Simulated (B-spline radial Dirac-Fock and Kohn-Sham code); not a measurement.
Atomic Rn, M2 (3p1/2) edge at 4159.0 eV. Method: first Born approximation, a Dirac–Hartree–Slater potential with a Latter tail, continuum alone (no white lines) (computed with a radial B-spline solver).

What should this plot look like? The generalised oscillator strength of one subshell against momentum transfer and energy above the edge (a Bethe surface; one row an energy, not to scale).

At 80 eV above the edge the optical limit (small q) is 0.230 keV⁻¹; the strength rises to 0.308 keV⁻¹ at q ≈ 7.6 bohr⁻¹ and has dropped to half near q ≈ 18 bohr⁻¹. At 10 eV above the edge the optical limit is 0.249 keV⁻¹.

Here it is:

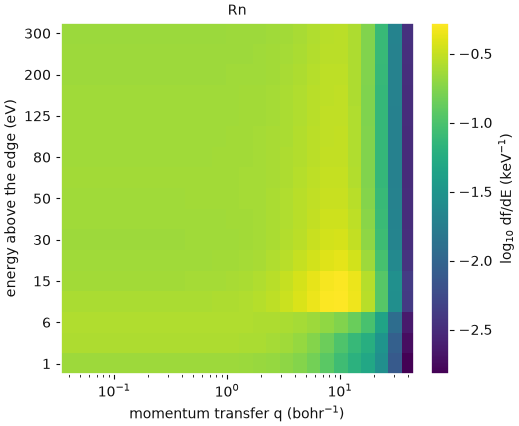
